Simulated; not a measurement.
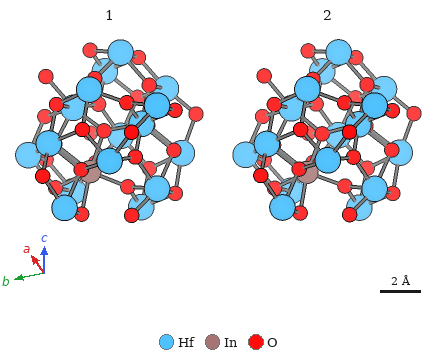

Two geometries of a defect cell of composition Hf$_{31}$InO$_{64}$, drawn at one scale. One is the start of a relaxation, the other its converged end. The picture is a ball-and-stick view of the atoms within 5.0 Å of the atom that moves most (axes of the cell of the calculation (origin shifted)), seen from a free direction.

The calculation used an electronic-structure code, DFT, PBEsol, PAW, plane waves. Settings: plane-wave cutoff 420 eV; k-point mesh 1 × 1 × 1; mesh shifted by (0.25, 0.25, 0.25); collinear spin; atoms relaxed in a fixed cell; force threshold 0.03 eV/Å; at most 80 steps.

Question: Which one is relaxed?

Answer: Structure 1 is the relaxed one. The largest move is that of an O atom, 0.16 Å along [1 0 2]. By element the largest moves are O 0.16 Å, Hf 0.08 Å, In 0.06 Å. The lattice vectors keep their values. Among the contacts that change: In–O 2.126 → 2.250 Å, In–O 2.237 → 2.355 Å, Hf–O 2.265 → 2.167 Å, In–O 2.128 → 2.219 Å. Among the angles between lasting bonds that change: Hf–O–In 127.1° → 120.4°, Hf–O–Hf 128.4° → 134.8°, Hf–O–Hf 124.9° → 129.1°. Over 6 geometry steps the energy falls by 1.354 eV per cell of the calculation. The largest force component goes from 2.1 to 0.017 eV/Å.

The PBEsol relaxation behind this (96 atoms in its input) took 12 s of wall time on one NVIDIA GB200 GPU, with 8 threads of Arm Neoverse V2. The command was `dft run in.yaml --threads 8 --pin off --max-ram 118750MiB --runs-dir r --events-out ev --progress --plain --backend cuda --devices 0, --max-vram 170GiB`. The host was shared, so the time is rough. The program was a development build.
